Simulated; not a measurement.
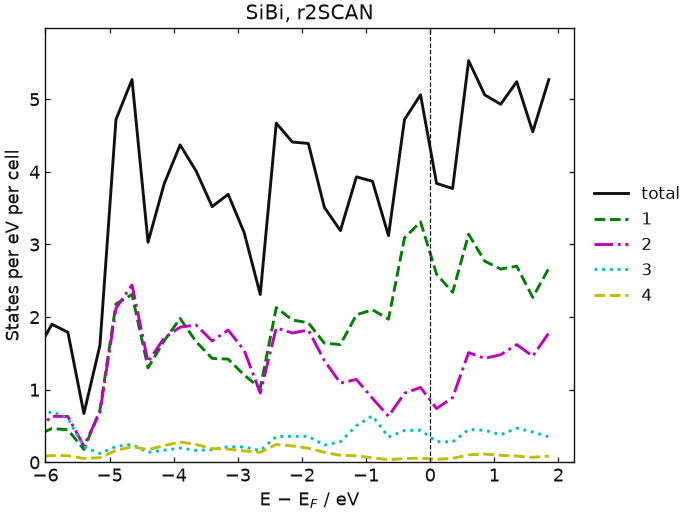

Density of states. Energies are counted from the Fermi level. The partial curves are projected on Löwdin-orthogonalised atomic shells.

Calculation on SiBi, space group P1, 8 atoms in the cell, a structure borrowed from another compound; a = 8.31 Å, b = 3.95 Å, c = 6.02 Å, α = 89.80°, β = 89.16°, γ = 90.24°.

DFT with r2SCAN, PAW plane waves, no spin polarisation, 2×5×3 k mesh, 500 eV cutoff.

**The numbered curves are projections. Which is which? The candidates: Bi 6p, Bi 6s, Si 3p, Si 3s.**

1 is Bi 6p; 2 is Si 3p; 3 is Si 3s; 4 is Bi 6s.

**What is the density of states at the Fermi level?**

It is a metal. The density of states at the Fermi level is about 4.4 per eV and cell (mean within 0.25 eV), or 0.56 per atom.

The structure was built from a prototype or by substitution, so it need not be a known phase. The atoms aren't at rest in this cell (largest force 4.1 eV/Å), so the relaxed material can differ. Spin-orbit coupling is left out, which matters for Bi.

The run behind this (8 atoms in its input) took 2.7 min on one thread (processor not recorded). The program was a development build.
